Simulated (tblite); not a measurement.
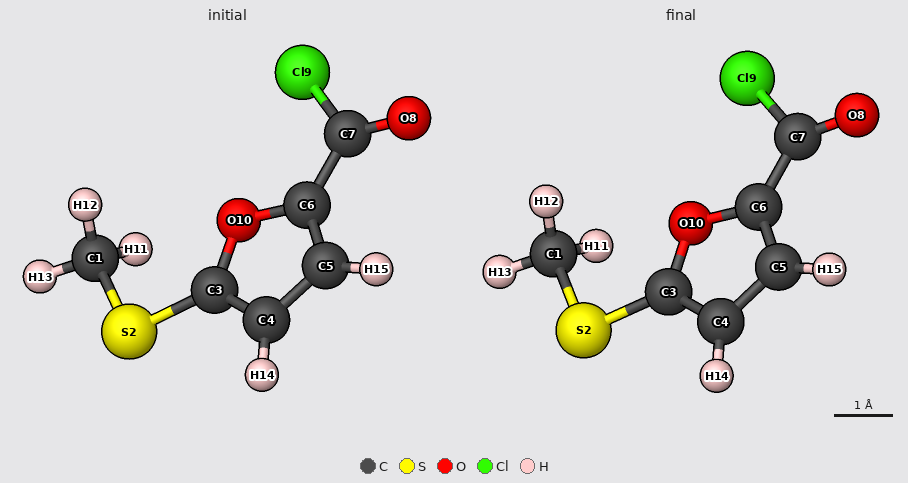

The structure of C6H5ClO2S before (left) and after (right) a relaxation, at one scale.

The picture is a ball-and-stick view, seen at a tilt.

Method: GFN2-xTB geometry optimisation, gas phase in tblite 0.8.0. 

### What changed between the two?

The energy falls by 3.96 kcal/mol in 38 geometry steps. Cl9 moves most after the best rigid fit: 0.20 Å. By element the largest moves are Cl 0.20 Å, O 0.15 Å, H 0.14 Å, C 0.11 Å, S 0.02 Å. Some distances before and after: C7–O8 1.234 → 1.193 Å, C7–Cl9 1.744 → 1.780 Å, C6–C7 1.459 → 1.431 Å, C3–O10 1.361 → 1.333 Å. Bond angles that change, for instance: C6–C7–O8 121.9° → 128.0°, H12–C1–H13 107.2° → 110.5°, C6–C7–Cl9 114.9° → 111.8°. The run took 0.27 s on 1 thread of Arm Neoverse V2, with other jobs on the host.
